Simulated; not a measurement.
**C3H4Cl2: density, localisation and related maps**

The calculation's input:

```
crystal:
  periodic: [false, false, false]
  atoms:
    - { symbol: C, position_ang: [-0.2154, -1.0598, -0.5157] }
    - { symbol: C, position_ang: [0.4802, 0.1538, 0.0245] }
    - { symbol: Cl, position_ang: [-0.08757, 1.5906, -0.71083] }
    - { symbol: C, position_ang: [1.4358, 0.31712, 0.91912] }
    - { symbol: Cl, position_ang: [2.11232, -1.07645, 1.79141] }
    - { symbol: H, position_ang: [-1.3425, -0.9347, -0.3599] }
    - { symbol: H, position_ang: [-0.0807, -1.0892, -1.605] }
    - { symbol: H, position_ang: [0.1226, -1.9265, -0.0692] }
    - { symbol: H, position_ang: [1.94866, 1.19681, 1.2409] }
basis:
  gaussian: { orbitals: def2-SVP }
hamiltonian:
  xc: pbe
relax:
  f_tol: 0.015
  max_steps: 40
output:
  orbitals: {}
```

Launched as:

```sh
dft run input.yaml --threads 2 --pin off --max-ram 3072MiB --backend cpu --events-out ev --progress --plain --runs-dir out
```

The fields are those of the relaxed geometry.

Method: RKS PBE/def2-SVP.

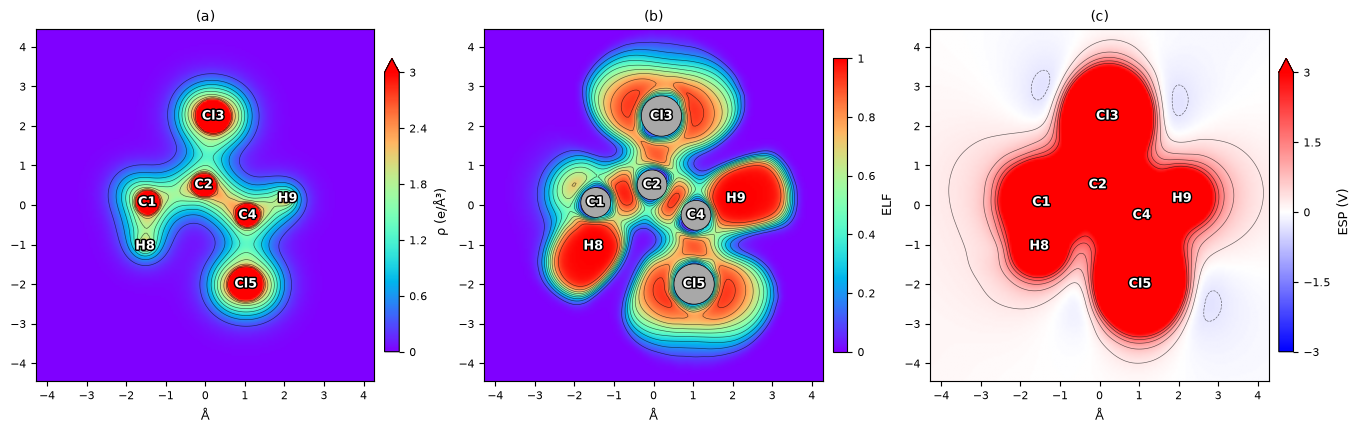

Figure 1. (a) electron density; (b) electron localisation function; (c) electrostatic potential on the plane of atoms Cl5, C4 and H9. Grey discs cover the atomic cores in the ELF map.

What do the fields say about this system?

- The plane passes through C, Cl and H nuclei.
- C–C (1.35 Å): ρ at the midpoint is about 2.2 e/Å³; the ELF peaks at about 0.95 between the atoms; localised, covalent bonding.
- C–Cl (1.74 Å): ρ at the midpoint is about 1.4 e/Å³; the ELF peaks at about 0.90 between the atoms: a covalent bond.
- C–H (1.10 Å): the density is about 1.9 e/Å³ at the midpoint; the ELF climbs to about 1 towards the hydrogen, as it does in any bond to H (an ordinary covalent bond to hydrogen).
- C–C (1.49 Å): ρ is about 1.7 e/Å³ halfway; the ELF peaks at about 0.95 between the atoms, as expected for localised, covalent bonding.
- The ELF also peaks beside Cl5 and Cl3, away from the bonds: lone-pair regions.
- In this plane, outside the dense part of the molecule, the potential is most negative (−0.3 V) near Cl3.

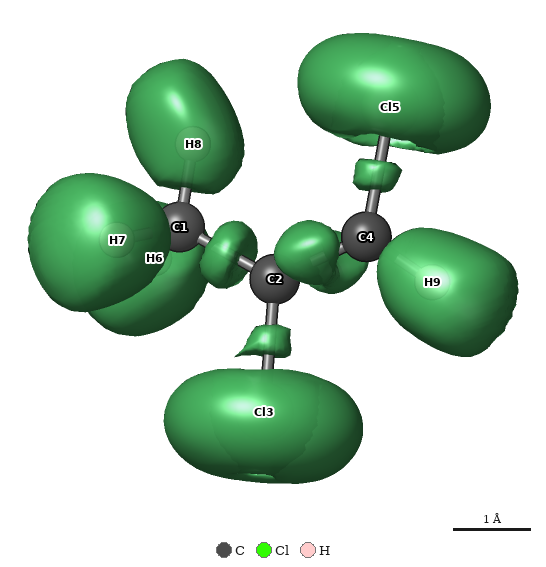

Figure 2. Isosurface of the electron localisation function at 0.8 (green), seen at a tilt. Only the valence region is drawn (cores and ρ < 0.01 e/Å³ removed).

What do the ELF domains correspond to?

The surface consists of two regions between bonded C–C atoms (shared pairs), two regions between bonded C–Cl atoms (shared pairs), four regions around hydrogen nuclei and two rings or bowls of non-bonding electrons around Cl.

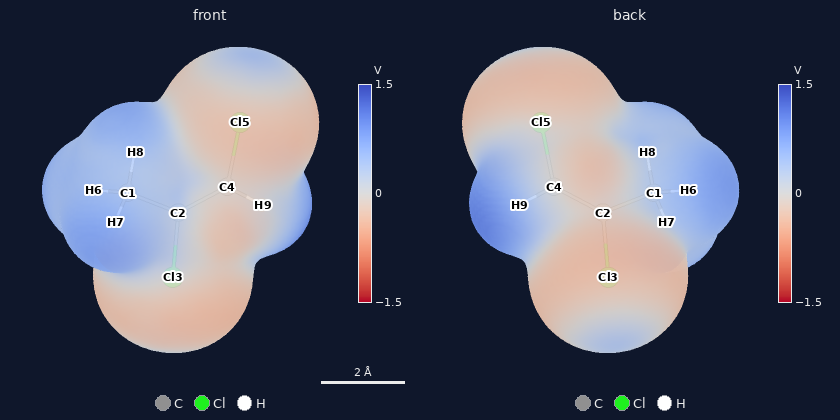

Figure 3. The electrostatic potential painted on the density surface at 0.002 e/bohr³, seen from the front and from behind; the colour scale runs from red (negative) to blue (positive).

Which sites attract a positive test charge, and which a negative one?

A positive charge is drawn to the negative regions and a negative charge to the positive ones. The most negative region (about −0.4 V) lies over Cl3 and Cl5, the most positive (about +1.1 V) over H9. Cl3 shows a σ-hole: about +0.4 V at the tip opposite its bond, against about −0.3 V on its flanks. Cl5 shows a σ-hole: about +0.5 V at the tip opposite its bond, against about −0.2 V on its flanks.

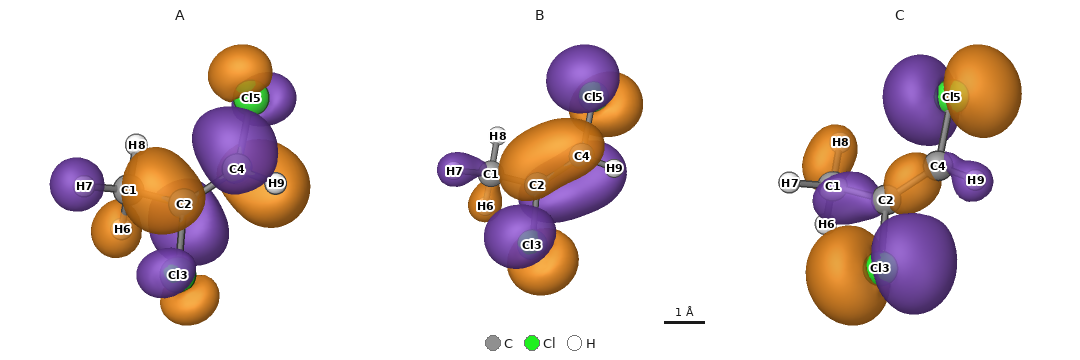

Figure 4. Three frontier orbitals at ±0.1 Å⁻³ᐟ² (orange and purple are the two phases), in no order.

Which picture is the HOMO−1, the HOMO and the LUMO?

C is the HOMO−1 (−7.33 eV). By Hirshfeld shares it lies mainly on Cl3 (about 50 %) and Cl5 (about 35 %); largely a combination of lone pairs on Cl3 and Cl5. B is the HOMO (−5.75 eV). Its weight (Hirshfeld) is mainly on C4 (about 25 %), Cl5 (about 25 %), Cl3 (about 25 %) and C2 (about 20 %). A is the LUMO (−1.16 eV). By Hirshfeld shares it lies mainly on C4 (about 35 %), C2 (about 35 %), Cl5 (about 10 %) and Cl3 (about 10 %); π-antibonding (π*) across C4–C2.

What is the HOMO–LUMO gap?

4.59 eV between the orbital energies.

Run time: the PBE/def2-SVP relaxation behind this (9 atoms in its input) took 14 s on 2 threads of Intel Xeon Platinum 8259CL (Skylake/Cascade Lake), with a peak memory of 0.16 GiB. The host was shared, and the program was a development build.
